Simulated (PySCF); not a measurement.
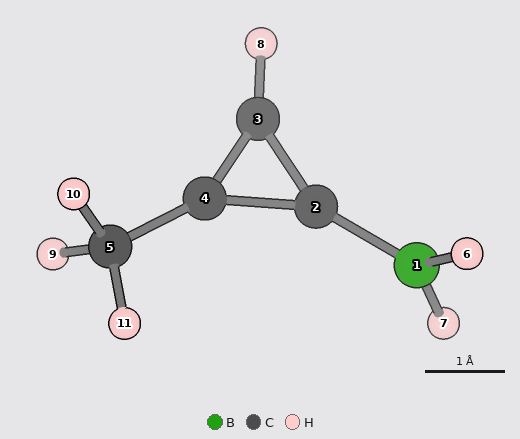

Figure 1. The input geometry (ball-and-stick view, seen at an oblique angle; atoms are numbered from 1 in the order of the input). Bond lengths as drawn: B–C 1.48 Å, B–H 1.16 Å, C–C 1.36 to 1.43 Å and C–H 1.07 to 1.09 Å.

# Spin–spin coupling calculation, with input and output: C₄H₆B (charge +1)

System: C₄H₆B, charge +1, SMILES Bc1c[c+]1C.
Method: HCTH407/IGLO-II indirect spin-spin coupling, non-relativistic, gas phase (PySCF 2.14.0).

The geometry comes from this level: GFN2-xTB. It belongs to a series of runs on one base structure; here: HCTH407/IGLO-II; damp 0.1. Figures and captions count atoms from 1; the log counts them from 0 in places.

## Input file
```
{"job": {"kind": "j", "xc": "HCTH407", "basis": "IGLO-II", "scf": {"damp": 0.1}}, "charge": 1, "multiplicity": 1}
B      2.159034    -0.476740     0.041591
C      0.871424     0.261008     0.006869
C      0.132085     1.446164    -0.025295
C     -0.553288     0.275470    -0.017835
C     -1.766104    -0.488137    -0.023592
H      2.633397    -0.754926     1.067835
H      2.670189    -0.785920    -0.957712
H      0.176482     2.511101    -0.041417
H     -2.354056    -0.227356    -0.908271
H     -2.378711    -0.197345     0.834641
H     -1.585028    -1.560649    -0.002779
```

The first line tells a small driver script what to run in PySCF; the rest is the geometry in Å.

Run as:
```bash
OMP_NUM_THREADS=1 python <driver script> task.json out
```

## The program's output
```
damping 0.10 in the first 6 cycles
final grid: 88272 points
cycle   1  E = -180.5258858344  dE =  7.552e-01  |g| = 3.160e-01  |ddm| = 2.720e+00
cycle   2  E = -180.5222063437  dE =  3.679e-03  |g| = 3.397e-01  |ddm| = 6.288e-01
cycle   3  E = -180.5010956456  dE =  2.111e-02  |g| = 4.503e-01  |ddm| = 5.739e-01
cycle   4  E = -180.4387443322  dE =  6.235e-02  |g| = 6.545e-01  |ddm| = 8.111e-01
cycle   5  E = -180.2735725057  dE =  1.652e-01  |g| = 1.006e+00  |ddm| = 1.228e+00
cycle   6  E = -177.8234321242  dE =  2.450e+00  |g| = 2.727e+00  |ddm| = 2.613e+00
cycle   7  E = -160.0275608937  dE =  1.780e+01  |g| = 6.859e+00  |ddm| = 1.133e+01
cycle   8  E = -179.4129985329  dE = -1.939e+01  |g| = 1.967e+00  |ddm| = 1.085e+01
cycle   9  E = -180.3870214053  dE = -9.740e-01  |g| = 7.060e-01  |ddm| = 1.453e+00
cycle  10  E = -180.5338936647  dE = -1.469e-01  |g| = 2.760e-01  |ddm| = 6.882e-01
cycle  11  E = -180.5453841433  dE = -1.149e-02  |g| = 1.740e-01  |ddm| = 3.111e-01
cycle  12  E = -180.5531283748  dE = -7.744e-03  |g| = 4.388e-02  |ddm| = 1.478e-01
cycle  13  E = -180.5535340719  dE = -4.057e-04  |g| = 1.614e-02  |ddm| = 3.991e-02
cycle  14  E = -180.5535966241  dE = -6.255e-05  |g| = 5.341e-03  |ddm| = 1.522e-02
cycle  15  E = -180.5536043877  dE = -7.764e-06  |g| = 6.528e-04  |ddm| = 4.068e-03
cycle  16  E = -180.5536045237  dE = -1.360e-07  |g| = 1.073e-04  |ddm| = 6.627e-04
cycle  17  E = -180.5536045271  dE = -3.399e-09  |g| = 1.935e-05  |ddm| = 1.285e-04
cycle  18  E = -180.5536045272  dE = -1.076e-10  |g| = 3.221e-06  |ddm| = 1.998e-05
converged SCF energy = -180.5536045272

Indirect spin-spin couplings (Hz)
  i      j    bonds     total        FC       PSO       DSO        SD
  0 B    1 C    1     88.504    90.945    -2.819     0.190     0.188
  0 B    2 C    2     -0.038     0.633    -0.682    -0.133     0.144
  0 B    3 C    2      0.005     0.633    -0.646    -0.108     0.126
  0 B    4 C    3      0.118     0.170    -0.004    -0.067     0.019
  0 B    5 H    1    141.943   142.253    -1.579     0.346     0.923
  0 B    6 H    1    141.937   142.246    -1.579     0.346     0.924
  0 B    7 H    3      1.597     1.834     0.279    -0.474    -0.042
  0 B    8 H    4     -0.277    -0.202     0.270    -0.332    -0.014
  0 B    9 H    4     -0.280    -0.204     0.269    -0.331    -0.014
  0 B   10 H    4      0.906     0.888     0.059    -0.060     0.019
  1 C    2 C    1      3.488     9.488    -6.132     0.131         -
  1 C    3 C    1     -0.978     3.973    -5.114     0.163         -
  1 C    4 C    2     -1.273    -0.661    -0.526    -0.087         -
  1 C    5 H    2      3.079     3.412    -0.221    -0.113         -
  1 C    6 H    2      3.050     3.383    -0.221    -0.113         -
  1 C    7 H    2     -1.586    -0.806    -0.016    -0.764         -
  1 C    8 H    3      3.443     3.580     0.265    -0.402         -
  1 C    9 H    3      3.429     3.565     0.265    -0.401         -
  1 C   10 H    3      4.166     4.509    -0.213    -0.130         -
  2 C    3 C    1     27.749    32.480    -4.881     0.151         -
  2 C    4 C    2     -1.953    -1.287    -0.553    -0.112         -
  2 C    5 H    3      1.348     1.481     0.167    -0.299         -
  2 C    6 H    3      1.342     1.475     0.166    -0.299         -
  2 C    7 H    1    239.333   240.681    -2.025     0.677         -
  2 C    8 H    3      2.300     2.436     0.137    -0.273         -
  2 C    9 H    3      2.293     2.429     0.136    -0.272         -
  2 C   10 H    3      8.841     9.063     0.317    -0.538         -
  3 C    4 C    1     50.339    52.908    -2.774     0.205         -
  3 C    5 H    3      0.413     0.538     0.121    -0.246         -
  3 C    6 H    3      0.413     0.538     0.121    -0.246         -
  3 C    7 H    2      2.685     2.870     0.637    -0.822         -
  3 C    8 H    2     -7.708    -7.417    -0.167    -0.124         -
  3 C    9 H    2     -7.710    -7.420    -0.167    -0.122         -
  3 C   10 H    2    -10.270    -9.616    -0.464    -0.189         -
  4 C    5 H    4     -0.560    -0.514     0.124    -0.170         -
  4 C    6 H    4     -0.559    -0.514     0.125    -0.170         -
  4 C    7 H    3     -0.379    -0.252     0.290    -0.418         -
  4 C    8 H    1    108.360   106.926     0.829     0.605         -
  4 C    9 H    1    108.276   106.840     0.831     0.605         -
  4 C   10 H    1    119.725   118.485     0.648     0.592         -
  5 H    6 H    2    -22.361   -22.083     2.123    -2.401         -
  5 H    7 H    4     -2.531    -2.416     0.996    -1.111         -
  5 H    8 H    5      0.685     0.787     0.908    -1.009         -
  5 H    9 H    5      1.502     1.585     0.552    -0.635         -
  5 H   10 H    5     -0.238    -0.190     0.196    -0.244         -
  6 H    7 H    4     -2.528    -2.413     0.996    -1.110         -
  6 H    8 H    5      1.496     1.579     0.555    -0.638         -
  6 H    9 H    5      0.692     0.794     0.908    -1.009         -
  6 H   10 H    5     -0.241    -0.193     0.199    -0.247         -
  7 H    8 H    4     -1.446    -1.329     0.913    -1.030         -
  7 H    9 H    4     -1.458    -1.341     0.911    -1.028         -
  7 H   10 H    4      0.358     0.557     1.698    -1.898         -
  8 H    9 H    2    -22.148   -22.047     2.457    -2.558         -
  8 H   10 H    2    -14.730   -14.604     2.804    -2.930         -
  9 H   10 H    2    -14.721   -14.595     2.805    -2.931         -
```

## Key numbers

```tsv
quantity	value
outcome	converged
total energy	−180.553605 hartree
HOMO	−13.85 eV
LUMO	−8.09 eV
hardware	1 CPU thread, shared host
wall time	13 s
peak memory	0.48 GiB
```

Settings chosen away from the usual ones: HCTH407/IGLO-II; damp 0.1.

Hardware used: one thread of Arm Neoverse V2. The machine was shared with other jobs.
